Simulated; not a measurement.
# CH2AlFO2S: molecular dynamics, part 2 of 2

Purpose: to follow the molecule's vibrations and see whether its bonds hold. The start is relaxed first. Runs: 319 steps of 1 fs under a Langevin thermostat at 200 K; 400 steps of 0.5 fs at constant energy (fourth-order Milne integrator), with velocities drawn for 1000 K. SMILES of the start: O[C](=S)[Al]([OH])[F].

RKS BLYP/STO-3G. Earlier steps stand in the parts before.

**10. The log goes on: dynamics from the last frame of an earlier run**

Output, continued, cut to the lines that bear on the results:

```text
md step    80: t =    40.00 fs  T =   525.2 K  F+E_penalty+E_count = -25000.84474703 eV  E_kin = 0.407339 eV  conserved = -25000.43740804 eV  (23 SCF iters)
[...]
md step   106: t =    53.00 fs  T =   529.1 K  F+E_penalty+E_count = -25000.84779652 eV  E_kin = 0.410383 eV  conserved = -25000.43741384 eV  (24 SCF iters)
[...]
md step   132: t =    66.00 fs  T =   447.0 K  F+E_penalty+E_count = -25000.78406115 eV  E_kin = 0.346654 eV  conserved = -25000.43740672 eV  (23 SCF iters)
[...]
md step   158: t =    79.00 fs  T =   532.6 K  F+E_penalty+E_count = -25000.85046821 eV  E_kin = 0.413060 eV  conserved = -25000.43740843 eV  (24 SCF iters)
[...]
md step   182: t =    91.00 fs  T =   818.4 K  F+E_penalty+E_count = -25001.07210452 eV  E_kin = 0.634696 eV  conserved = -25000.43740861 eV  (24 SCF iters)
md step   183: t =    91.50 fs  T =   857.3 K  F+E_penalty+E_count = -25001.10230417 eV  E_kin = 0.664890 eV  conserved = -25000.43741455 eV  (24 SCF iters)
```

**11. The log goes on: dynamics from the last frame of an earlier run**

The log, continued, cut to the lines that bear on the results:

```text
md step   184: t =    92.00 fs  T =   881.8 K  F+E_penalty+E_count = -25001.12130245 eV  E_kin = 0.683895 eV  conserved = -25000.43740701 eV  (24 SCF iters)
[...]
md step   205: t =   102.50 fs  T =   566.6 K  F+E_penalty+E_count = -25000.87683789 eV  E_kin = 0.439429 eV  conserved = -25000.43740906 eV  (23 SCF iters)
[...]
md step   226: t =   113.00 fs  T =   750.1 K  F+E_penalty+E_count = -25001.01914689 eV  E_kin = 0.581744 eV  conserved = -25000.43740320 eV  (23 SCF iters)
[...]
md step   247: t =   123.50 fs  T =   657.4 K  F+E_penalty+E_count = -25000.94727953 eV  E_kin = 0.509867 eV  conserved = -25000.43741231 eV  (21 SCF iters)
[...]
md step   399: t =   199.50 fs  T =   369.6 K  F+E_penalty+E_count = -25000.72403366 eV  E_kin = 0.286631 eV  conserved = -25000.43740218 eV  (23 SCF iters)
[...]
Total energy: -25000.72153235 eV, -918.7595702162 hartree
Atom 0 at     0.060574    -1.575532     1.363928 Å, force    -0.945913    -0.396236     0.544037 eV/Å
Atom 1 at     0.811412    -0.888117     0.463976 Å, force     3.177880     0.209215    -2.842346 eV/Å
Atom 2 at     2.116589    -1.472182    -0.507022 Å, force    -1.784405     0.570174     1.621256 eV/Å
Atom 3 at    -0.049905     0.899330     0.302568 Å, force    -0.629486    -3.340349     2.371262 eV/Å
Atom 4 at    -0.506313     2.234429    -0.534949 Å, force    -0.643053     2.312360    -1.686283 eV/Å
Atom 5 at    -1.448890     0.249269     1.263417 Å, force     0.903415     1.290806    -0.862463 eV/Å
Atom 6 at    -0.806170    -0.791778     1.443553 Å, force     0.062119    -0.776055     0.662013 eV/Å
Atom 7 at     0.217764     2.388821    -1.265224 Å, force    -0.140559     0.130085     0.192525 eV/Å
Dipole moment:    -0.221582     0.814675    -0.054463 e Å
Checks for a lower state left out: stability, starts, cluster_reference, orbital_swaps, neighbouring_geometries, increment
```

Wall time 10 min (1 thread of an x86-64 CPU, shared host); peak memory 0.11 GiB.

**12. What the atoms did**

The trajectory, every 16 steps (energies from step 0):

```csv
time (fs),T (K),potential energy change (meV/atom),total energy change (meV/atom)
0.0,1000,0.0,0.00
8.0,559,42.7,0.01
16.0,667,32.3,0.01
24.0,576,41.1,0.01
32.0,341,63.9,0.00
40.0,525,46.0,0.01
48.0,372,60.9,0.01
56.0,638,35.1,0.00
64.0,554,43.2,0.01
72.0,500,48.5,0.00
80.0,523,46.2,0.00
88.0,507,47.8,0.00
96.0,651,33.8,0.01
104.0,503,48.2,0.01
112.0,688,30.2,0.01
120.0,687,30.3,0.01
128.0,715,27.7,0.01
136.0,411,57.1,0.00
144.0,465,51.8,0.00
152.0,595,39.2,0.01
160.0,421,56.1,0.00
168.0,728,26.4,0.00
176.0,219,75.7,0.01
184.0,540,44.6,0.01
192.0,553,43.4,0.01
200.0,366,61.5,0.00
```

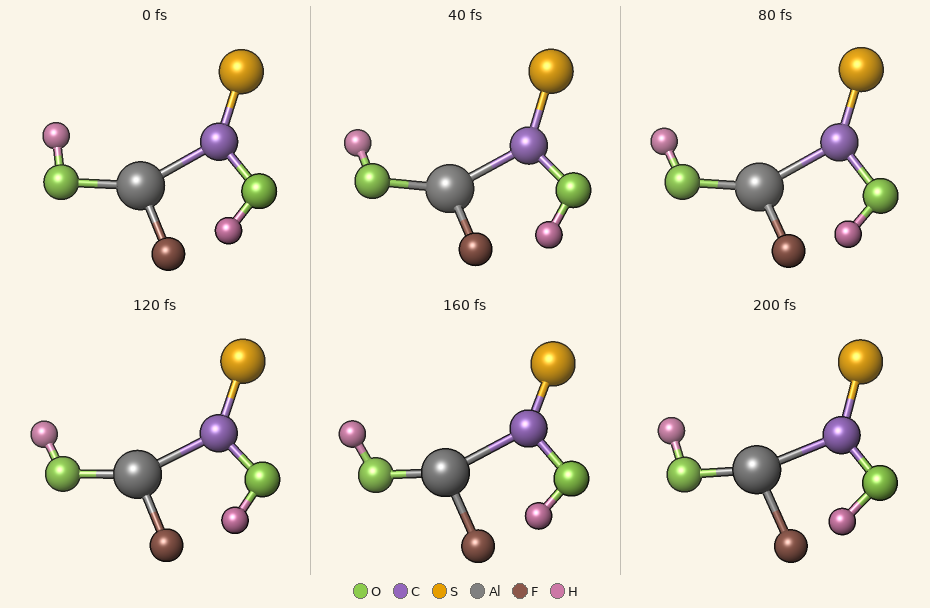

Six frames of the run, seen from a chosen angle. Sticks join atoms within a bonding distance in each frame.

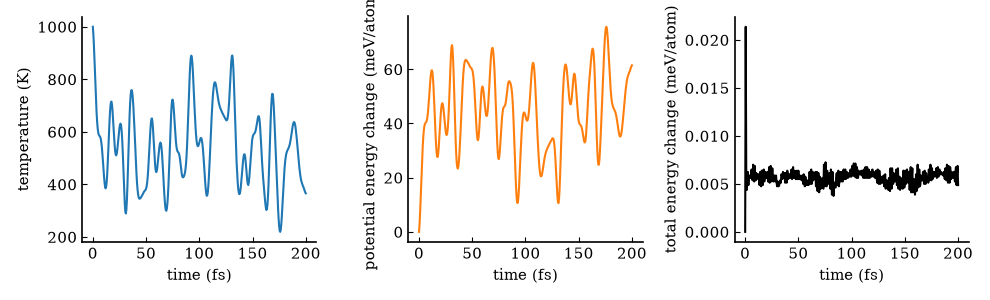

Time series of the run, each on its own scale.

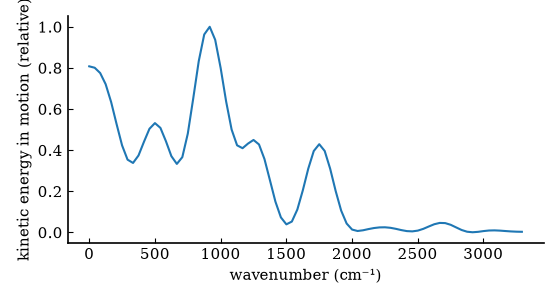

Power spectrum of the mass-weighted velocities; a run of 200 fs resolves no finer than about 330 cm⁻¹.

Maxima of the velocity power spectrum (cm⁻¹, relative height; resolution about 330 cm⁻¹): 500 (53), 920 (100), 1250 (45), 1750 (43).

**13. Frames from the trajectory**

Positions (Å) and forces (eV/Å):

```xyz
8
time_fs=25.0 T=615 dE=0.2984
O     0.065   -1.621    1.291    0.276   -1.632    1.445
C     0.772   -0.990    0.286   -0.638    2.055   -0.896
S     2.187   -1.427   -0.393    0.458   -0.648   -0.149
Al   -0.338    0.682    0.056    0.151    1.546    0.214
O    -0.337    2.442   -0.390   -0.190   -2.087    0.172
F    -1.279    0.415    1.466    0.403   -0.348    0.009
H    -0.614   -0.857    1.698   -0.605    0.816   -0.824
H     0.026    2.345   -1.368    0.145    0.298    0.030
8
time_fs=50.0 T=384 dE=0.4780
O     0.091   -1.690    1.260   -1.049    2.556   -0.441
C     0.669   -0.908    0.184    2.603   -1.946   -0.151
S     2.192   -1.425   -0.342   -1.237    0.668   -0.222
Al   -0.372    0.717    0.022    0.386   -2.036    0.769
O    -0.359    2.303   -0.372   -0.353    2.650   -0.298
F    -1.194    0.467    1.496   -0.047   -0.300   -0.258
H    -0.597   -0.819    1.536   -0.375   -1.146    0.766
H     0.291    2.650   -1.085    0.072   -0.447   -0.165
8
time_fs=75.0 T=723 dE=0.2149
O    -0.023   -1.601    1.271    1.153   -0.732   -0.746
C     0.712   -0.927    0.211    1.068   -1.055    0.416
S     2.229   -1.434   -0.378   -2.057    0.413    0.720
Al   -0.330    0.687    0.059   -0.101    1.270    0.257
O    -0.401    2.376   -0.421    0.273   -0.741   -0.005
F    -1.204    0.414    1.520   -0.657    0.627   -0.441
H    -0.810   -0.862    1.576    0.651    0.289   -0.392
H     0.361    2.453   -1.141   -0.330   -0.070    0.192
8
time_fs=100.0 T=559 dE=0.3420
O     0.094   -1.691    1.234   -1.220   -1.365    1.537
C     0.795   -0.909    0.334    0.856    0.848   -1.712
S     2.167   -1.458   -0.400    0.073   -0.043    0.131
Al   -0.244    0.725    0.158   -0.583    2.122    0.095
O    -0.448    2.412   -0.467    0.346   -2.224    0.273
F    -1.315    0.459    1.424   -0.029   -0.957    0.141
H    -0.781   -1.099    1.536    0.439    1.064   -0.291
H     0.007    2.222   -1.392    0.119    0.555   -0.174
8
time_fs=125.0 T=646 dE=0.2746
O     0.093   -1.618    1.275   -1.466    0.131    1.052
C     0.792   -0.883    0.346    3.079    0.445   -2.366
S     2.167   -1.510   -0.455   -1.670    0.822    0.897
Al   -0.172    0.875    0.277    1.203   -3.213    0.998
O    -0.493    2.256   -0.521   -0.697    2.867   -1.489
F    -1.395    0.357    1.342    0.074   -0.058    0.130
H    -0.686   -0.827    1.479   -0.435   -0.749    0.567
H     0.257    2.536   -1.175   -0.088   -0.243    0.212
8
time_fs=150.0 T=578 dE=0.3273
O     0.104   -1.551    1.287   -1.181   -0.598    1.422
C     0.848   -0.820    0.389    2.584   -0.714   -1.711
S     2.130   -1.537   -0.489   -1.491    1.060    1.010
Al   -0.075    0.876    0.389   -1.162    1.736   -1.197
O    -0.544    2.271   -0.621   -0.177   -0.916    1.035
F    -1.471    0.277    1.274    0.973    0.520   -0.176
H    -0.730   -0.806    1.585    0.176   -0.587   -0.579
H     0.272    2.784   -1.010    0.278   -0.501    0.197
8
time_fs=175.0 T=240 dE=0.5893
O     0.136   -1.635    1.309   -1.053   -0.694    1.335
C     0.890   -0.791    0.477    1.750   -0.906   -1.735
S     2.078   -1.513   -0.495   -0.914    0.910    1.054
Al   -0.073    0.868    0.418    0.289    2.527   -2.246
O    -0.586    2.283   -0.605    1.125   -1.724    1.201
F    -1.405    0.326    1.158   -1.976   -1.098    1.905
H    -0.734   -1.038    1.690    0.801    0.616   -1.241
H     0.302    2.368   -1.152   -0.021    0.368   -0.273
8
time_fs=200.0 T=366 dE=0.4917
O     0.061   -1.575    1.364   -0.946   -0.396    0.544
C     0.811   -0.888    0.464    3.178    0.209   -2.842
S     2.117   -1.472   -0.507   -1.784    0.570    1.621
Al   -0.050    0.899    0.303   -0.629   -3.340    2.371
O    -0.506    2.234   -0.535   -0.643    2.312   -1.686
F    -1.449    0.249    1.263    0.903    1.291   -0.863
H    -0.806   -0.792    1.444    0.062   -0.776    0.662
H     0.218    2.389   -1.265   -0.141    0.130    0.193
```

Reading of run 2. The temperature starts at 1000 K and averages 541 K in the second half, where it ranges from 219 to 891 K. The total energy strays from its start by at most 0.02 meV/atom, under 0.1 % of the mean kinetic energy, which is good for a step of 0.5 fs. The bonds all hold.

**14. Summary of results**

What follows sums up all 2 parts.

| quantity | value |
| --- | --- |
| relaxation of the start | 19 moves, 1.932 eV lower |
| run 1: length | 319 steps of 1 fs |
| run 1: temperature, first and last step | 175 and 148 K |
| run 1: temperature, second half | mean 129 K, from 71 to 181 K |
| run 1: potential energy, second half | +14 meV/atom from this run's first step |
| run 1: bonds formed or broken | 0 |
| run 2: length | 400 steps of 0.5 fs |
| run 2: temperature, first and last step | 1000 and 366 K |
| run 2: temperature, second half | mean 541 K, from 219 to 891 K |
| run 2: potential energy, second half | +45 meV/atom from this run's first step |
| run 2: largest change of the total energy | 0.02 meV/atom |
| run 2: bonds formed or broken | 0 |

**Reading.** Mean temperatures of the second halves: 129 K, 541 K. No bond formed or broke in any run. A run of 200 fs with 8 atoms shows the motion but fixes no equilibrium value. The nuclei move classically, without zero-point motion, which matters most for hydrogen. The basis is very small, so the numbers are rough.
